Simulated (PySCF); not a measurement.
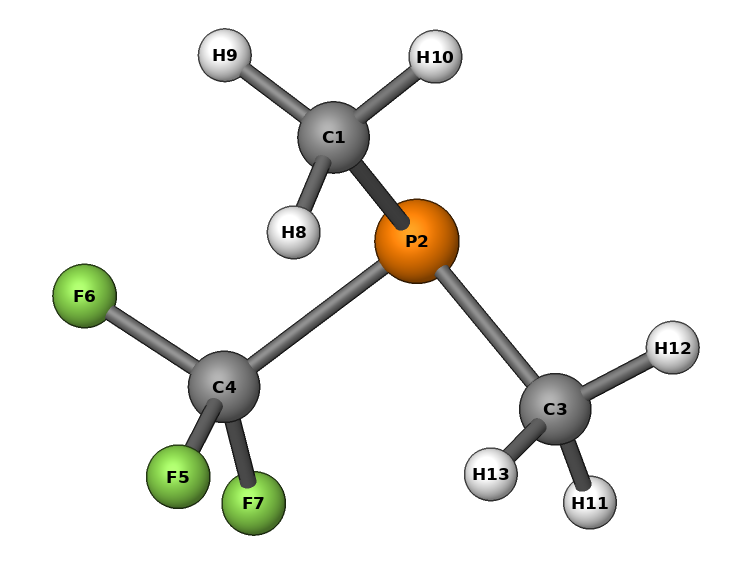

The questions are on Mulliken charges. Computed geometry: GFN2-xTB optimisation. No frequency run is at hand to confirm it as a minimum. Method: PBE0/pcSseg-1, gas phase (PySCF 2.14.0).

Give the Mulliken charges atom by atom.

```csv
atom,value (e)
C1,−0.49
P2,0.25
C3,−0.49
C4,0.62
F5,−0.28
F6,−0.27
F7,−0.27
H8,0.15
H9,0.16
H10,0.15
H11,0.16
H12,0.15
H13,0.15
```

Mulliken values depend strongly on the basis set and can even reverse the polarity of a bond. The geometry is semi-empirical. Around P such bond lengths and angles can be off by a tenth of an ångström or more and by several degrees, and values that hang on the shape move with them.

Time and hardware: the PBE0/pcSseg-1 NMR shielding run behind this (13 atoms in its input) needed 61 s of wall time on one thread (processor not recorded).
